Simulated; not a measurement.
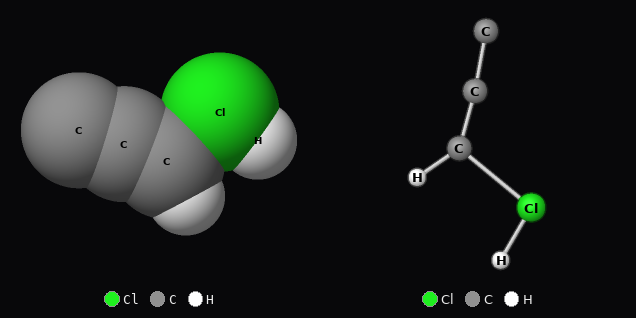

Source: calculation with the program.

Both panels show the same species.

The species has charge +1 and is a spin singlet.

Description:

Formula C₃H₂Cl⁺. The point group is Cs. All atoms lie on one plane. Coordination: 1 Cl bent; 1 C linear; 1 C trigonal planar.

Run time: a run of the PBE0-D4/def2-TZVP calculation behind this (6 atoms in its input) took 25 s (wall time) on 2 threads of Arm Neoverse V2. The host was shared, and the program was a development build.
